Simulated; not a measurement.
Run report: Eu, single-point calculation (part 1 of 3)

Eu (4 atoms in the cell), computed with DFT, PBE, plane waves, PAW, spin-orbit coupling.

The structure was built on a prototype by a generator; it need not be a known phase.

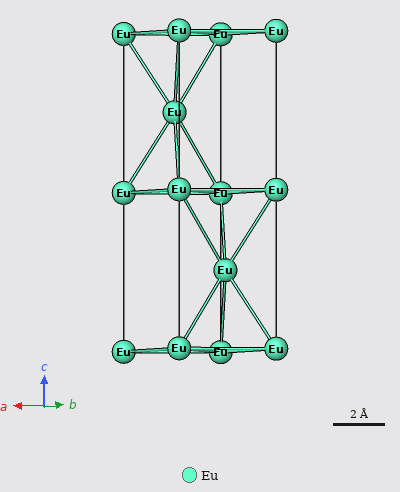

Fig. 1: The structure as given in the input (ball-and-stick view of the cell of the calculation, seen at an oblique angle).

**Results in brief**

- outcome: converged
- space group (tolerance 0.01 Å): P6₃/mmc (194)
- electrons treated: 68
- free energy: −35102.9586 eV
- Fermi energy: 9.271 eV
- net moment of the cell: 29.29 μB
- integrated absolute moment: 29.31 μB
- pressure: −0.25 GPa
- largest force (length of the vector): 0.001 eV/Å
- hardware: 4 threads of AMD EPYC (Zen 5), 192 GiB of memory available, shared host
- wall time: 81 s (CPU time 5.2 min)
- peak memory: 1.7 GiB

**Notes**

Settings chosen away from the usual ones: kpoints.mp_grid.grid = [4, 4, 1], kpoints.mp_grid.shift = [0.5, 0.5, 0.5]. These settings are looser than, or depart from, a standard set-up, so the numbers are not reference values for this system. The electronic state found may not be the lowest one. Warnings of the run: a screening estimate came out negative during mixing; the SCF threshold is looser than advised for the printed stress; the k-point mesh lowers the symmetry that the run can use.

**Input file**
```yaml
crystal:
  lattice:
    - [3.870725038605, 0.0, 0.0]
    - [-1.935362519302, 3.352146214496, 0.0]
    - [0.0, 0.0, 12.6446756337]
  atoms:
    - { symbol: Eu, position: [0.0, 0.0, 0.0], spin: 7.0, spin_axis: [0.0, 0.0, 1.0] }
    - { symbol: Eu, position: [0.0, 0.0, 0.5], spin: 7.0, spin_axis: [0.0, 0.0, 1.0] }
    - { symbol: Eu, position: [0.3333333333333, 0.6666666666667, 0.25], spin: 7.0, spin_axis: [0.0, 0.0, 1.0] }
    - { symbol: Eu, position: [0.6666666666667, 0.3333333333333, 0.75], spin: 7.0, spin_axis: [0.0, 0.0, 1.0] }
basis:
  ecutwfc: 420
  ecutrho_ratio: 4
kpoints:
  mp_grid: { grid: [4, 4, 1], shift: [0.5, 0.5, 0.5] }
hamiltonian:
  xc: pbe
scf:
  occupations: { method: gaussian, width: 0.05 }
output:
  forces: true
  stress: true
magnetization:
  noncollinear: true
  spin_orbit: true
```

Launched with:
```bash
dft run input.yaml --threads 4 --pin off --max-ram 8192MiB --backend cpu --events-out ev --progress --plain --runs-dir out
```

**The program's output**
```
Warning: crystal.symmetry: narrowed to the stabiliser of the k-point mesh — unitary ops 12 → 4, anti-unitary 12 → 4; excluded 16 operations that carry a point of the 4×4×1 mesh (shift [0.5, 0.5, 0.5]) off the mesh (the run samples exactly the mesh kpoints.mp_grid names, as under crystal.symmetry.detect: false, and its converged state has the mesh's symmetry, not the crystal's; ε∞, the Born charges and the force constants of a linear response (`dielectric:` by the response, `phonons.method: dfpt`) are averaged over those of the crystal's operations that the state keeps within a tolerance, where `mesh_tensors`, `unaveraged_element` or `gamma_mean_max_change_ev_ang2` stands beside them; a row that `dielectric.field_direction` solves alone is averaged likewise, with nothing beside; a Γ-centred mesh of equal divisions is mapped onto itself by every operation and keeps the whole group, as does a half-shifted one under kpoints.further_shifts: images)
Warning: output.stress: scf.convergence.dr2_threshold = 1e-7 eV (the SCF's general default) is looser than the 4e-10 eV advised for a printed stress (1e-10 eV for each atom of the cell: 4). What an SCF threshold leaves in a stress goes as its square root, and in the free energy as the threshold itself, and one threshold admits the most on a small cell: of the crystals measured, under no hybrid functional and no lock of the moments, on runs that ended without the residual-converged pass, on stresses that held no estimate of that error, the worst erred by over 100 MPa in a component at 1e-7 eV an atom and by under 5 at 1e-10. Set scf.convergence.dr2_threshold to 4e-10 eV or tighter. The threshold is an SCF's pass mark: one that does not reach it within its budget of iterations ends unconverged, or closes short of it on a stop that the run arms, and scf.convergence.dr2_threshold's page says what that costs each kind of run
band count auto-derived: 118, from the close of a first SCF at 82 (N_el = 68.0; filled up to band 68; 82 by the electrons, moments and atoms)
Engine: dft, x86_64-unknown-linux-gnu
Pseudopotentials: kind: paw_fr
Pseudopotential: Eu, paw_fr, valence charge 17, recommended cutoff 420 eV (normal), Eu.paw#standard-fr
Functional definition: PBE
  parameter kappa = 0.804
  parameter beta = 0.06672455060314922
  exchange = pbe_x(kappa = kappa, mu = beta*pi^2/3)
  correlation = pbe_c(beta = beta)
Crystal: 4 atoms, lattice volume = 164.068 Å³
Basis set: ecut = 420 eV, 3235 PW (Γ), exchange–correlation on 54×54×180 points (8 copies of the dense FFT grid, shifted against one another)
Bands: 82, of which v1, the nominal top of the filled ones, is band 68 counted from 1 (67 counted from 0)
Symmetry: 4 space group operations + 4 with time reversal
k-points: 6 of 16 (time reversal used)
Projection manifold: j_resolved (fully-relativistic pseudo-atomic orbitals)
Non-local potential: Eu, projectors of the file, l = 0: 3, l = 1: 4, l = 2: 4, l = 3: 6
PAW form: soft (Blöchl's): semilocal exchange-correlation on the pseudo side does not see the compensation charge
PAW one-centre angular grid: Eu, 590 points (default); XC on 64 Gauss nodes
Initial density: superposition of atomic densities (chi_scale 0.1, normalization cell)
Starting moments: Σ|m| = 28 μB on 4 of 4 sites
Initial wavefunctions: pseudopotential atomic-orbital guess
Functional: x = pbe(κ = 0.804, μ = 0.2195149727645171), c = pbe(β = 0.06672455060314922)
SCF iter   1: F=—  HF=-35095.595299 eV  |F-HF|=—  |Δ(HF+E_count)|=         —  Δρ=5.42e-1  dr2=9.55e0  dr2_m=1.11e2  ethr=3.10e-3  |M|=3.16e1 ∫|m|=3.16e1 μB  |m|>n=0.0e0 m-floor=0.0e0 τ_xc=2.5e-14 mc-row=0.0e0  β_m=1.00  ⟨swp⟩=9.7  Hψ=3246  notcnv=0
preconditioner: auto → Resta (q_TF=auto, 2.356 Å⁻¹)  ε∞=8.5  [insulator: Δε(μ)=0.087 eV  Ē_g=7.613 eV  σ=0.050 eV  W_gap=0.78  n_scr=38 (ndim 8)  ℏωp=20.9 eV  f_vac=0.000  D(μ)=3.38/eV (n_scr^D=12)  ε∞_Penn≈8.5]
spin=Noncollinear: Resta preconditioning applied to the charge; magnetization (m_x, m_y, m_z) channels mix plain (no charge-response kernel on spin).
SCF iter   2: F=—  HF=-35068.430795 eV  |F-HF|=—  |Δ(HF+E_count)|=    2.72e1  Δρ=6.30e-2  dr2=6.69e-1  dr2_m=1.49e0  ethr=3.10e-3  |M|=3.12e1 ∫|m|=3.12e1 μB  |m|>n=3.4e-3 m-floor=3.4e-3 τ_xc=5.1e-3 mc-row=3.4e-3  β_m=1.00  ⟨swp⟩=8.7  Hψ=1608  notcnv=0  defer=42
SCF iter   3: F=—  HF=-35081.122812 eV  |F-HF|=—  |Δ(HF+E_count)|=    1.27e1  Δρ=1.12e-2  dr2=1.53e-1  dr2_m=3.30e-2  ethr=9.84e-4  |M|=3.09e1 ∫|m|=3.09e1 μB  |m|>n=2.0e-3 m-floor=2.0e-3 τ_xc=9.1e-3 mc-row=2.0e-3  β_m=0.30  ⟨swp⟩=8.0  Hψ=1416  notcnv=0  defer=42
SCF iter   4: F=—  HF=-35091.745334 eV  |F-HF|=—  |Δ(HF+E_count)|=    1.06e1  Δρ=1.21e-2  dr2=2.39e-1  dr2_m=5.55e-2  ethr=2.25e-4  |M|=3.08e1 ∫|m|=3.08e1 μB  |m|>n=7.0e-4 m-floor=7.0e-4 τ_xc=1.2e-2 mc-row=7.0e-4  β_m=0.30  ⟨swp⟩=6.3  Hψ=1196  notcnv=0  defer=44
Mixer restart at iter 4: flushing history
spin-set hold released at iteration 4 (site moments contracting): the magnetisation degrees of freedom join the quasi-Newton model from the next iteration; the mixer history was flushed
SCF iter   5: F=—  HF=-35097.800735 eV  |F-HF|=—  |Δ(HF+E_count)|=    6.06e0  Δρ=1.71e-2  dr2=1.94e-1  dr2_m=1.10e-1  ethr=2.25e-4  |M|=3.05e1 ∫|m|=3.05e1 μB  |m|>n=0.0e0 m-floor=0.0e0 τ_xc=1.4e-2 mc-row=0.0e0  β_m=0.56  ⟨swp⟩=5.8  Hψ=1070  notcnv=0  defer=45
SCF iter   6: F=—  HF=-35105.367535 eV  |F-HF|=—  |Δ(HF+E_count)|=    7.57e0  Δρ=1.96e-1  dr2=7.19e1  dr2_m=1.45e1  ethr=2.25e-4  |M|=2.78e1 ∫|m|=2.78e1 μB  |m|>n=0.0e0 m-floor=0.0e0 τ_xc=1.9e-2 mc-row=0.0e0  β_m=0.34  ⟨swp⟩=9.7  Hψ=1955  notcnv=0  defer=69  recentre
SCF iter   7: F=—  HF=-35102.904810 eV  |F-HF|=—  |Δ(HF+E_count)|=    2.46e0  Δρ=3.16e-2  dr2=1.37e0  dr2_m=1.79e-1  ethr=2.25e-4  |M|=3.09e1 ∫|m|=3.09e1 μB  |m|>n=0.0e0 m-floor=0.0e0 τ_xc=1.8e-2 mc-row=0.0e0  β_m=0.27  ⟨swp⟩=12.3  Hψ=2096  notcnv=0  defer=44
SCF iter   8: F=—  HF=-35102.950643 eV  |F-HF|=—  |Δ(HF+E_count)|=   4.58e-2  Δρ=1.39e-2  dr2=2.88e-1  dr2_m=2.36e-2  ethr=2.25e-4  |M|=3.04e1 ∫|m|=3.04e1 μB  |m|>n=0.0e0 m-floor=0.0e0 τ_xc=1.9e-2 mc-row=0.0e0  β_m=0.43  ⟨swp⟩=5.5  Hψ=1125  notcnv=0  defer=45
SCF iter   9: F=—  HF=-35102.945288 eV  |F-HF|=—  |Δ(HF+E_count)|=   5.35e-3  Δρ=1.41e-2  dr2=1.68e-1  dr2_m=7.47e-2  ethr=2.25e-4  |M|=2.98e1 ∫|m|=2.98e1 μB  |m|>n=0.0e0 m-floor=0.0e0 τ_xc=2.0e-2 mc-row=0.0e0  β_m=0.71  ⟨swp⟩=5.5  Hψ=835  notcnv=0  defer=47
SCF iter  10: F=—  HF=-35102.947753 eV  |F-HF|=—  |Δ(HF+E_count)|=   2.46e-3  Δρ=3.44e-3  dr2=8.56e-3  dr2_m=4.45e-3  ethr=2.25e-4  |M|=2.98e1 ∫|m|=2.98e1 μB  |m|>n=0.0e0 m-floor=0.0e0 τ_xc=2.2e-2 mc-row=0.0e0  β_m=0.69  ⟨swp⟩=5.3  Hψ=736  notcnv=0  defer=49
SCF iter  11: F=—  HF=-35102.955630 eV  |F-HF|=—  |Δ(HF+E_count)|=   7.88e-3  Δρ=4.40e-3  dr2=4.56e-2  dr2_m=6.97e-3  ethr=1.26e-5  |M|=2.97e1 ∫|m|=2.97e1 μB  |m|>n=0.0e0 m-floor=0.0e0 τ_xc=2.4e-2 mc-row=0.0e0  β_m=0.69  ⟨swp⟩=6.2  Hψ=1189  notcnv=0  defer=46
SCF iter  12: F=—  HF=-35102.956628 eV  |F-HF|=—  |Δ(HF+E_count)|=   9.98e-4  Δρ=1.72e-3  dr2=4.84e-3  dr2_m=1.11e-3  ethr=1.26e-5  |M|=2.96e1 ∫|m|=2.96e1 μB  |m|>n=0.0e0 m-floor=0.0e0 τ_xc=2.5e-2 mc-row=0.0e0  β_m=0.63  ⟨swp⟩=4.5  Hψ=960  notcnv=0  defer=48
SCF iter  13: F=—  HF=-35102.958926 eV  |F-HF|=—  |Δ(HF+E_count)|=   2.30e-3  Δρ=3.04e-3  dr2=1.68e-2  dr2_m=3.36e-3  ethr=7.11e-6  |M|=2.94e1 ∫|m|=2.94e1 μB  |m|>n=0.0e0 m-floor=0.0e0 τ_xc=2.5e-2 mc-row=0.0e0  β_m=0.82  ⟨swp⟩=5.0  Hψ=899  notcnv=0  defer=46  recentre
SCF iter  14: F=—  HF=-35102.958463 eV  |F-HF|=—  |Δ(HF+E_count)|=   4.63e-4  Δρ=1.01e-3  dr2=2.03e-3  dr2_m=3.75e-4  ethr=7.11e-6  |M|=2.94e1 ∫|m|=2.94e1 μB  |m|>n=0.0e0 m-floor=0.0e0 τ_xc=2.6e-2 mc-row=0.0e0  β_m=0.91  ⟨swp⟩=3.7  Hψ=891  notcnv=0  defer=44
SCF iter  15: F=—  HF=-35102.958523 eV  |F-HF|=—  |Δ(HF+E_count)|=   5.99e-5  Δρ=2.78e-4  dr2=1.26e-4  dr2_m=2.64e-5  ethr=2.99e-6  |M|=2.93e1 ∫|m|=2.93e1 μB  |m|>n=0.0e0 m-floor=0.0e0 τ_xc=2.5e-2 mc-row=0.0e0  β_m=0.79  ⟨swp⟩=3.0  Hψ=777  notcnv=0  defer=45
SCF iter  16: F=—  HF=-35102.958551 eV  |F-HF|=—  |Δ(HF+E_count)|=   2.87e-5  Δρ=1.15e-4  dr2=1.90e-5  dr2_m=6.04e-6  ethr=1.86e-7  |M|=2.93e1 ∫|m|=2.93e1 μB  |m|>n=0.0e0 m-floor=0.0e0 τ_xc=2.5e-2 mc-row=0.0e0  β_m=0.87  ⟨swp⟩=4.0  Hψ=1163  notcnv=0  defer=41
SCF iter  17: F=—  HF=-35102.958624 eV  |F-HF|=—  |Δ(HF+E_count)|=   7.24e-5  Δρ=1.33e-4  dr2=3.39e-5  dr2_m=7.06e-6  ethr=2.79e-8  |M|=2.93e1 ∫|m|=2.93e1 μB  |m|>n=0.0e0 m-floor=0.0e0 τ_xc=2.5e-2 mc-row=0.0e0  β_m=0.87  ⟨swp⟩=4.2  Hψ=1207  notcnv=0  defer=39
SCF iter  18: F=—  HF=-35102.958624 eV  |F-HF|=—  |Δ(HF+E_count)|=   4.73e-8  Δρ=1.03e-4  dr2=2.05e-5  dr2_m=4.93e-6  ethr=2.79e-8  |M|=2.93e1 ∫|m|=2.93e1 μB  |m|>n=0.0e0 m-floor=0.0e0 τ_xc=2.5e-2 mc-row=0.0e0  β_m=0.87  ⟨swp⟩=2.8  Hψ=735  notcnv=0  defer=39
SCF iter  19: F=—  HF=-35102.958625 eV  |F-HF|=—  |Δ(HF+E_count)|=   7.04e-7  Δρ=4.79e-5  dr2=4.21e-6  dr2_m=1.59e-6  ethr=2.79e-8  |M|=2.93e1 ∫|m|=2.93e1 μB  |m|>n=0.0e0 m-floor=0.0e0 τ_xc=2.5e-2 mc-row=0.0e0  β_m=0.94  ⟨swp⟩=2.7  Hψ=723  notcnv=0  defer=37
SCF iter  20: F=—  HF=-35102.958627 eV  |F-HF|=—  |Δ(HF+E_count)|=   2.17e-6  Δρ=1.09e-4  dr2=2.28e-5  dr2_m=5.08e-6  ethr=6.19e-9  |M|=2.93e1 ∫|m|=2.93e1 μB  |m|>n=0.0e0 m-floor=0.0e0 τ_xc=2.5e-2 mc-row=0.0e0  β_m=0.26  ⟨swp⟩=4.7  Hψ=1371  notcnv=0  defer=36
SCF iter  21: F=—  HF=-35102.958626 eV  |F-HF|=—  |Δ(HF+E_count)|=   9.09e-7  Δρ=9.74e-5  dr2=1.93e-5  dr2_m=4.47e-6  ethr=6.19e-9  |M|=2.93e1 ∫|m|=2.93e1 μB  |m|>n=0.0e0 m-floor=0.0e0 τ_xc=2.5e-2 mc-row=0.0e0  β_m=0.23  ⟨swp⟩=3.8  Hψ=1146  notcnv=0  defer=36
SCF iter  22: F=—  HF=-35102.958625 eV  |F-HF|=—  |Δ(HF+E_count)|=   1.08e-6  Δρ=4.36e-5  dr2=9.91e-7  dr2_m=1.23e-6  ethr=6.19e-9  |M|=2.93e1 ∫|m|=2.93e1 μB  |m|>n=0.0e0 m-floor=0.0e0 τ_xc=2.5e-2 mc-row=0.0e0  β_m=0.62  ⟨swp⟩=4.3  Hψ=1237  notcnv=0  defer=35
SCF iter  23: F=—  HF=-35102.958629 eV  |F-HF|=—  |Δ(HF+E_count)|=   3.84e-6  Δρ=4.34e-5  dr2=2.03e-6  dr2_m=1.51e-6  ethr=1.46e-9  |M|=2.93e1 ∫|m|=2.93e1 μB  |m|>n=0.0e0 m-floor=0.0e0 τ_xc=2.5e-2 mc-row=0.0e0  β_m=0.07  ⟨swp⟩=4.3  Hψ=1319  notcnv=0  defer=35
SCF iter  24: F=—  HF=-35102.958630 eV  |F-HF|=—  |Δ(HF+E_count)|=   1.55e-6  Δρ=4.32e-5  dr2=2.95e-7  dr2_m=1.08e-6  ethr=1.46e-9  |M|=2.93e1 ∫|m|=2.93e1 μB  |m|>n=0.0e0 m-floor=0.0e0 τ_xc=2.5e-2 mc-row=0.0e0  β_m=0.91  ⟨swp⟩=3.5  Hψ=1074  notcnv=0  defer=35
SCF iter  25: F=—  HF=-35102.958627 eV  |F-HF|=—  |Δ(HF+E_count)|=   3.35e-6  Δρ=4.29e-5  dr2=1.07e-7  dr2_m=9.50e-7  ethr=4.33e-10  |M|=2.93e1 ∫|m|=2.93e1 μB  |m|>n=0.0e0 m-floor=0.0e0 τ_xc=2.5e-2 mc-row=0.0e0  β_m=0.95  ⟨swp⟩=6.0  Hψ=1725  notcnv=0  defer=34
SCF iter  26: F=—  HF=-35102.958626 eV  |F-HF|=—  |Δ(HF+E_count)|=   6.70e-7  Δρ=4.31e-5  dr2=1.26e-8  dr2_m=9.37e-7  ethr=1.47e-10  |M|=2.93e1 ∫|m|=2.93e1 μB  |m|>n=0.0e0 m-floor=0.0e0 τ_xc=2.5e-2 mc-row=0.0e0  β_m=0.98  ⟨swp⟩=37.0  Hψ=5782  notcnv=0
SCF iter  27: F=—  HF=-35102.958627 eV  |F-HF|=—  |Δ(HF+E_count)|=   6.00e-7  Δρ=4.31e-5  dr2=7.61e-8  dr2_m=9.54e-7  ethr=1.85e-11  |M|=2.93e1 ∫|m|=2.93e1 μB  |m|>n=0.0e0 m-floor=0.0e0 τ_xc=2.5e-2 mc-row=0.0e0  β_m=0.99  ⟨swp⟩=9.3  Hψ=2844  notcnv=0
SCF iter  28: F=—  HF=-35102.958625 eV  |F-HF|=—  |Δ(HF+E_count)|=   1.47e-6  Δρ=4.27e-5  dr2=5.23e-8  dr2_m=9.28e-7  ethr=1.85e-11  |M|=2.93e1 ∫|m|=2.93e1 μB  |m|>n=0.0e0 m-floor=0.0e0 τ_xc=2.5e-2 mc-row=0.0e0  β_m=0.18  ⟨swp⟩=12.2  Hψ=3269  notcnv=0
SCF iter  29: F=—  HF=-35102.958623 eV  |F-HF|=—  |Δ(HF+E_count)|=   1.96e-6  Δρ=3.96e-5  dr2=3.51e-8  dr2_m=8.13e-7  ethr=1.85e-11  |M|=2.93e1 ∫|m|=2.93e1 μB  |m|>n=0.0e0 m-floor=0.0e0 τ_xc=2.5e-2 mc-row=0.0e0  β_m=0.16  ⟨swp⟩=12.8  Hψ=3333  notcnv=0
SCF iter  30: F=—  HF=-35102.958621 eV  |F-HF|=—  |Δ(HF+E_count)|=   1.73e-6  Δρ=3.85e-5  dr2=4.53e-8  dr2_m=7.82e-7  ethr=1.85e-11  |M|=2.93e1 ∫|m|=2.93e1 μB  |m|>n=0.0e0 m-floor=0.0e0 τ_xc=2.5e-2 mc-row=0.0e0  β_m=0.17  ⟨swp⟩=12.5  Hψ=3239  notcnv=0
SCF iter  31: F=—  HF=-35102.958615 eV  |F-HF|=—  |Δ(HF+E_count)|=   6.08e-6  Δρ=3.61e-5  dr2=4.12e-7  dr2_m=7.83e-7  ethr=1.85e-11  |M|=2.93e1 ∫|m|=2.93e1 μB  |m|>n=0.0e0 m-floor=0.0e0 τ_xc=2.5e-2 mc-row=0.0e0  β_m=1.00  ⟨swp⟩=15.8  Hψ=4085  notcnv=0
SCF iter  32: F=—  HF=-35102.958608 eV  |F-HF|=—  |Δ(HF+E_count)|=   7.03e-6  Δρ=3.47e-5  dr2=9.38e-7  dr2_m=8.14e-7  ethr=1.85e-11  |M|=2.93e1 ∫|m|=2.93e1 μB  |m|>n=0.0e0 m-floor=0.0e0 τ_xc=2.5e-2 mc-row=0.0e0  β_m=0.19  ⟨swp⟩=8.2  Hψ=2476  notcnv=0
SCF iter  33: F=—  HF=-35102.958604 eV  |F-HF|=—  |Δ(HF+E_count)|=   4.37e-6  Δρ=3.13e-5  dr2=1.11e-7  dr2_m=6.42e-7  ethr=1.85e-11  |M|=2.93e1 ∫|m|=2.93e1 μB  |m|>n=0.0e0 m-floor=0.0e0 τ_xc=2.5e-2 mc-row=0.0e0  β_m=0.80  ⟨swp⟩=7.3  Hψ=2225  notcnv=0
SCF iter  34: F=—  HF=-35102.958594 eV  |F-HF|=—  |Δ(HF+E_count)|=   9.52e-6  Δρ=8.22e-5  dr2=2.29e-6  dr2_m=2.96e-6  ethr=1.85e-11  |M|=2.93e1 ∫|m|=2.93e1 μB  |m|>n=0.0e0 m-floor=0.0e0 τ_xc=2.5e-2 mc-row=0.0e0  β_m=0.41  ⟨swp⟩=20.0  Hψ=4530  notcnv=0  recentre
SCF iter  35: F=—  HF=-35102.958598 eV  |F-HF|=—  |Δ(HF+E_count)|=   3.03e-6  Δρ=3.89e-5  dr2=7.08e-8  dr2_m=1.00e-6  ethr=1.85e-11  |M|=2.93e1 ∫|m|=2.93e1 μB  |m|>n=0.0e0 m-floor=0.0e0 τ_xc=2.5e-2 mc-row=0.0e0  β_m=1.00  ⟨swp⟩=7.5  Hψ=3878  notcnv=0
SCF iter  36: F=—  HF=-35102.958595 eV  |F-HF|=—  |Δ(HF+E_count)|=   2.46e-6  Δρ=4.98e-5  dr2=1.27e-7  dr2_m=1.36e-6  ethr=1.85e-11  |M|=2.93e1 ∫|m|=2.93e1 μB  |m|>n=0.0e0 m-floor=0.0e0 τ_xc=2.5e-2 mc-row=0.0e0  β_m=1.00  ⟨swp⟩=13.7  Hψ=3690  notcnv=0
SCF iter  37: F=—  HF=-35102.958591 eV  |F-HF|=—  |Δ(HF+E_count)|=   3.98e-6  Δρ=4.53e-5  dr2=1.55e-7  dr2_m=1.16e-6  ethr=1.85e-11  |M|=2.93e1 ∫|m|=2.93e1 μB  |m|>n=0.0e0 m-floor=0.0e0 τ_xc=2.5e-2 mc-row=0.0e0  β_m=0.81  ⟨swp⟩=7.5  Hψ=2221  notcnv=0
SCF iter  38: F=-35102.958598 eV  HF=-35102.958598 eV  |F-HF|=3.36e-7  |Δ(HF+E_count)|=   6.97e-6  Δρ=3.16e-5  dr2=5.58e-7  dr2_m=8.53e-7  ethr=1.85e-11  |M|=2.93e1 ∫|m|=2.93e1 μB  |m|>n=0.0e0 m-floor=0.0e0 τ_xc=2.5e-2 mc-row=0.0e0  β_m=0.12  ⟨swp⟩=8.3  Hψ=2531  notcnv=0
SCF iter  39: F=-35102.958594 eV  HF=-35102.958594 eV  |F-HF|=1.91e-7  |Δ(HF+E_count)|=   4.50e-6  Δρ=2.88e-5  dr2=9.11e-8  dr2_m=5.08e-7  ethr=1.85e-11  |M|=2.93e1 ∫|m|=2.93e1 μB  |m|>n=0.0e0 m-floor=0.0e0 τ_xc=2.5e-2 mc-row=0.0e0  β_m=1.00  ⟨swp⟩=7.8  Hψ=4127  notcnv=0  recentre
SCF iter  40: F=-35102.958535 eV  HF=-35102.958606 eV  |F-HF|=7.10e-5  |Δ(HF+E_count)|=   1.21e-5  Δρ=1.84e-4  dr2=6.49e-5  dr2_m=1.26e-5  ethr=1.85e-11  |M|=2.93e1 ∫|m|=2.93e1 μB  |m|>n=0.0e0 m-floor=0.0e0 τ_xc=2.5e-2 mc-row=0.0e0  β_m=0.32  ⟨swp⟩=17.7  Hψ=4510  notcnv=0  recentre
SCF iter  41: F=-35102.958600 eV  HF=-35102.958602 eV  |F-HF|=2.46e-6  |Δ(HF+E_count)|=   3.55e-6  Δρ=3.80e-5  dr2=2.32e-6  dr2_m=1.09e-6  ethr=1.85e-11  |M|=2.93e1 ∫|m|=2.93e1 μB  |m|>n=0.0e0 m-floor=0.0e0 τ_xc=2.5e-2 mc-row=0.0e0  β_m=0.24  ⟨swp⟩=5.7  Hψ=1827  notcnv=0
```
